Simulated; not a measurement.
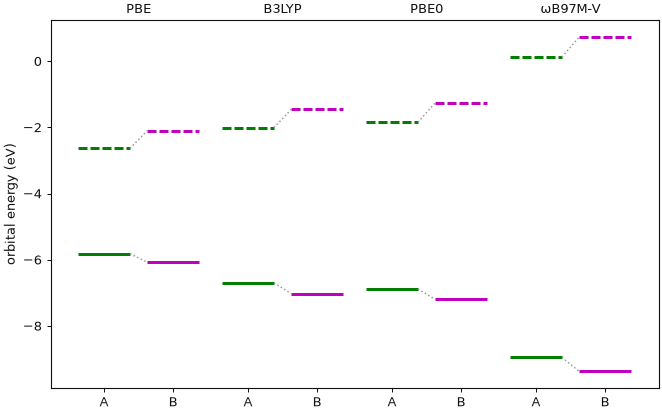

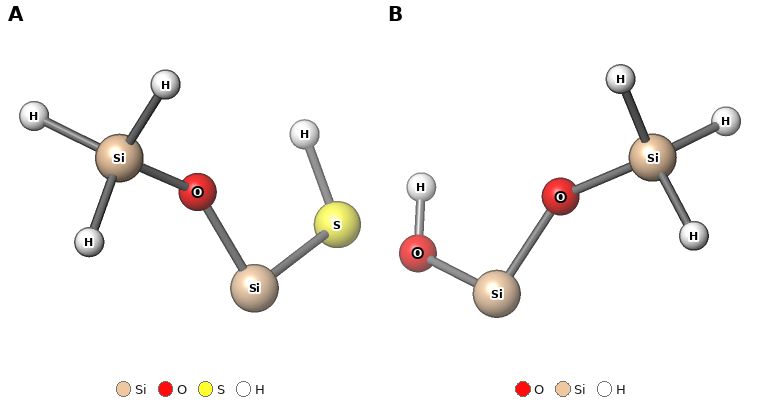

One change: A, Si₂H₄SO (SMILES [SiH3]O[Si]S), becomes B, Si₂H₄O₂ (SMILES O[Si]O[SiH3]). SH on Si is replaced by OH. HOMO (solid) and LUMO (dashed) computed in def2-TZVPP at PBE0-D4/def2-TZVP geometries, both minima by their frequencies, gas phase. Empty levels above zero depend strongly on the basis.

What does the change do to HOMO and LUMO?

Answer. PBE: the HOMO falls by 0.26 eV, the LUMO rises by 0.53 eV, and the separation goes from 3.18 to 3.98 eV. B3LYP: the HOMO falls by 0.33 eV, the LUMO rises by 0.55 eV, and the separation goes from 4.69 to 5.57 eV. PBE0: the HOMO falls by 0.31 eV, the LUMO rises by 0.59 eV, and the separation goes from 5.04 to 5.94 eV. ωB97M-V: the HOMO falls by 0.42 eV, the LUMO rises by 0.60 eV, and the separation goes from 9.08 to 10.10 eV.

Do the functionals agree on the effect?

Answer. They agree on the direction for both levels; the HOMO shift lies between −0.42 and −0.26 eV and the LUMO shift between 0.53 and 0.60 eV, while the separations themselves differ by up to 6.1 eV between functionals.

Known limits of this run: one conformer of each flexible molecule.
